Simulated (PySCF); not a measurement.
**SrI at other levels of theory**

Starting from one script, swap the method and compare what comes out for SrI.

Computed with PySCF 2.14.0. Level: each script names its method and basis.

8 further runs of the same task are left out: 8 that didn't finish.

### Step 1. The system as given

SrI: 2 atoms, charge 0, spin multiplicity 2.

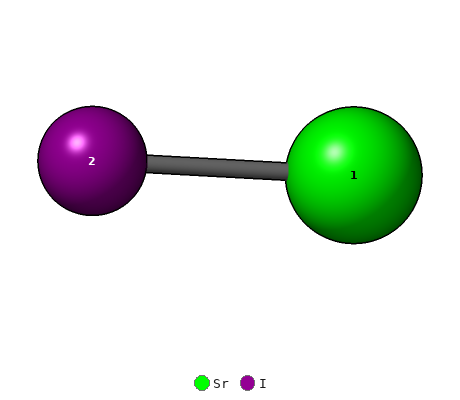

Start geometry, drawn with strontium green, iodine purple; atoms are numbered from 1 in the order of the file.

### Step 2. Base script

Input file input.py:

```python
from pyscf import gto, scf

mol = gto.M(
    atom='Sr 0 0 0; I 0 0 2.809',
    basis='crenbl',
    ecp={'Sr': 'crenbl', 'I': 'crenbl'},
    charge=0,
    spin=1,
    symmetry=True,
    verbose=4,
)
mf = scf.UHF(mol)
mf.kernel()
mf.dip_moment()
print('orbital energies (hartree):', [e[max(0, n-3):n+3].round(4) for e, n in zip(mf.mo_energy, mol.nelec)])
```

Started as:

```
OMP_NUM_THREADS=1 python input.py
```

Standard output:

```text
[lines on the frontier levels of each cycle are left out]
PySCF version 2.14.0

[INPUT] verbose = 4
[INPUT] num. atoms = 2
[INPUT] num. electrons = 27
[INPUT] charge = 0
[INPUT] spin (= nelec alpha-beta = 2S) = 1
[INPUT] symmetry True subgroup None
[INPUT] Mole.unit = angstrom
[INPUT] Symbol           X                Y                Z      unit          X                Y                Z       unit  Magmom
[INPUT]  1 Sr     0.000000000000   0.000000000000   0.000000000000 AA    0.000000000000   0.000000000000   0.000000000000 Bohr   0.0
[INPUT]  2 I      0.000000000000   0.000000000000   2.809000000000 AA    0.000000000000   0.000000000000   5.308240683903 Bohr   0.0

nuclear repulsion = 32.0256767021716
point group symmetry = Coov
symmetry origin: [0.         0.         3.09161271]
symmetry axis x: [1. 0. 0.]
symmetry axis y: [0. 1. 0.]
symmetry axis z: [0. 0. 1.]
num. orbitals of irrep A1 = 20
num. orbitals of irrep E1x = 12
num. orbitals of irrep E1y = 12
num. orbitals of irrep E2x = 4
num. orbitals of irrep E2y = 4
number of shells = 20
number of NR pGTOs = 52
number of NR cGTOs = 52
basis = crenbl
ecp = {'Sr': 'crenbl', 'I': 'crenbl'}

******** <class 'pyscf.scf.uhf_symm.SymAdaptedUHF'> ********
method = SymAdaptedUHF
initial guess = minao
damping factor = 0
level_shift factor = 0
DIIS = <class 'pyscf.scf.diis.CDIIS'>
diis_start_cycle = 1
diis_space = 8
diis_damp = 0
SCF conv_tol = 1e-09
SCF conv_tol_grad = None
SCF max_cycles = 50
direct_scf = True
direct_scf_tol = 1e-13
number electrons alpha = 14  beta = 13
Freeze 0 electrons in irreps []
    27 free electrons in irreps A1 E1x E1y E2x E2y
Set gradient conv threshold to 3.16228e-05
init E= -122.710424207753

cycle= 1 E= -139.287011697296  delta_E= -16.6  |g|= 1.32  |ddm|= 15.3
cycle= 2 E= -139.719018368358  delta_E= -0.432  |g|= 0.521  |ddm|= 10.6
cycle= 3 E= -139.797706592246  delta_E= -0.0787  |g|= 0.0309  |ddm|=  2.5
cycle= 4 E= -139.800720307579  delta_E= -0.00301  |g|= 0.0129  |ddm|= 0.318
cycle= 5 E= -139.801759259676  delta_E= -0.00104  |g|= 0.00342  |ddm|= 0.225
cycle= 6 E= -139.801812709265  delta_E= -5.34e-05  |g|= 0.000949  |ddm|= 0.052
cycle= 7 E= -139.801815969102  delta_E= -3.26e-06  |g|= 0.00024  |ddm|= 0.0132
cycle= 8 E= -139.801816147634  delta_E= -1.79e-07  |g|= 5.72e-05  |ddm|= 0.00388
cycle= 9 E= -139.801816155819  delta_E= -8.19e-09  |g|= 1.33e-05  |ddm|= 0.000851
cycle= 10 E= -139.80181615633  delta_E= -5.11e-10  |g|= 2.76e-06  |ddm|= 0.000269
Extra cycle  E= -139.801816156346  delta_E= -1.65e-11  |g|= 1.28e-06  |ddm|= 4.33e-05
converged SCF energy = -139.801816156346  <S^2> = 0.75098676  2S+1 = 2.0009865
Dipole moment(X, Y, Z, Debye):  0.00000,  0.00000, -5.98570
orbital energies (hartree): [array([-0.3343, -0.3343, -0.214 ,  0.0086,  0.0086,  0.0452]), array([-0.3518, -0.3342, -0.3342, -0.008 ,  0.0311,  0.0311])]
```

Run time: 1.1 s. Hardware: 1 thread of Arm Neoverse V1, shared host; peak memory 0.11 GiB.

Base result: E(SCF) = -139.801816 Eh, 10 cycles, ⟨S²⟩ = 0.751, μ = 5.99 D.

The bond length is a typed value, not an optimised one.

### Step 3. MP2

Variant 1 changes step after the SCF: none → mp2.

input.py: that of step 2 with these lines changed.

```diff
@@ -1,2 +1,2 @@
-from pyscf import gto, scf
+from pyscf import gto, scf, mp
 
@@ -13,2 +13,3 @@
 mf.kernel()
+mp.MP2(mf).kernel()
 mf.dip_moment()
```

Started as:

```
OMP_NUM_THREADS=1 python input.py
```

Standard output:

```text
[lines on the frontier levels of each cycle are left out]
PySCF version 2.14.0

[INPUT] verbose = 4
[INPUT] num. atoms = 2
[INPUT] num. electrons = 27
[INPUT] charge = 0
[INPUT] spin (= nelec alpha-beta = 2S) = 1
[INPUT] symmetry True subgroup None
[INPUT] Mole.unit = angstrom
[INPUT] Symbol           X                Y                Z      unit          X                Y                Z       unit  Magmom
[INPUT]  1 Sr     0.000000000000   0.000000000000   0.000000000000 AA    0.000000000000   0.000000000000   0.000000000000 Bohr   0.0
[INPUT]  2 I      0.000000000000   0.000000000000   2.809000000000 AA    0.000000000000   0.000000000000   5.308240683903 Bohr   0.0

nuclear repulsion = 32.0256767021716
point group symmetry = Coov
symmetry origin: [0.         0.         3.09161271]
symmetry axis x: [1. 0. 0.]
symmetry axis y: [0. 1. 0.]
symmetry axis z: [0. 0. 1.]
num. orbitals of irrep A1 = 20
num. orbitals of irrep E1x = 12
num. orbitals of irrep E1y = 12
num. orbitals of irrep E2x = 4
num. orbitals of irrep E2y = 4
number of shells = 20
number of NR pGTOs = 52
number of NR cGTOs = 52
basis = crenbl
ecp = {'Sr': 'crenbl', 'I': 'crenbl'}

******** <class 'pyscf.scf.uhf_symm.SymAdaptedUHF'> ********
method = SymAdaptedUHF
initial guess = minao
damping factor = 0
level_shift factor = 0
DIIS = <class 'pyscf.scf.diis.CDIIS'>
diis_start_cycle = 1
diis_space = 8
diis_damp = 0
SCF conv_tol = 1e-09
SCF conv_tol_grad = None
SCF max_cycles = 50
direct_scf = True
direct_scf_tol = 1e-13
number electrons alpha = 14  beta = 13
Freeze 0 electrons in irreps []
    27 free electrons in irreps A1 E1x E1y E2x E2y
Set gradient conv threshold to 3.16228e-05
init E= -122.710424207753

cycle= 1 E= -139.287011697296  delta_E= -16.6  |g|= 1.32  |ddm|= 15.3
cycle= 2 E= -139.719018368358  delta_E= -0.432  |g|= 0.521  |ddm|= 10.6
cycle= 3 E= -139.797706592246  delta_E= -0.0787  |g|= 0.0309  |ddm|=  2.5
cycle= 4 E= -139.800720307579  delta_E= -0.00301  |g|= 0.0129  |ddm|= 0.318
cycle= 5 E= -139.801759259676  delta_E= -0.00104  |g|= 0.00342  |ddm|= 0.225
cycle= 6 E= -139.801812709265  delta_E= -5.34e-05  |g|= 0.000949  |ddm|= 0.052
cycle= 7 E= -139.801815969102  delta_E= -3.26e-06  |g|= 0.00024  |ddm|= 0.0132
cycle= 8 E= -139.801816147634  delta_E= -1.79e-07  |g|= 5.72e-05  |ddm|= 0.00388
cycle= 9 E= -139.801816155819  delta_E= -8.19e-09  |g|= 1.33e-05  |ddm|= 0.000851
cycle= 10 E= -139.80181615633  delta_E= -5.11e-10  |g|= 2.76e-06  |ddm|= 0.000269
Extra cycle  E= -139.801816156346  delta_E= -1.65e-11  |g|= 1.28e-06  |ddm|= 4.33e-05
converged SCF energy = -139.801816156346  <S^2> = 0.75098676  2S+1 = 2.0009865

******** <class 'pyscf.mp.ump2.UMP2'> ********
nocc = (np.int64(14), np.int64(13)), nmo = (52, 52)
E(UMP2) = -140.048500813619  E_corr = -0.246684657272435
E(SCS-UMP2) = -140.030265646123  E_corr = -0.228449489776422
E_corr(same-spin) = -0.0779678064813455
E_corr(oppo-spin) = -0.168716850791089
Dipole moment(X, Y, Z, Debye):  0.00000,  0.00000, -5.98570
orbital energies (hartree): [array([-0.3343, -0.3343, -0.214 ,  0.0086,  0.0086,  0.0452]), array([-0.3518, -0.3342, -0.3342, -0.008 ,  0.0311,  0.0311])]
```

It took 1.5 s on 1 thread of Arm Neoverse V1, shared host; peak memory 0.13 GiB.

Outcome: E(SCF) = -139.801816 Eh (no change), 10 cycles, E(MP2) − E(SCF) = -0.24668 Eh, ⟨S²⟩ = 0.751, μ = 5.99 D (of the SCF density).

(Part 1 of 3 ends here.)
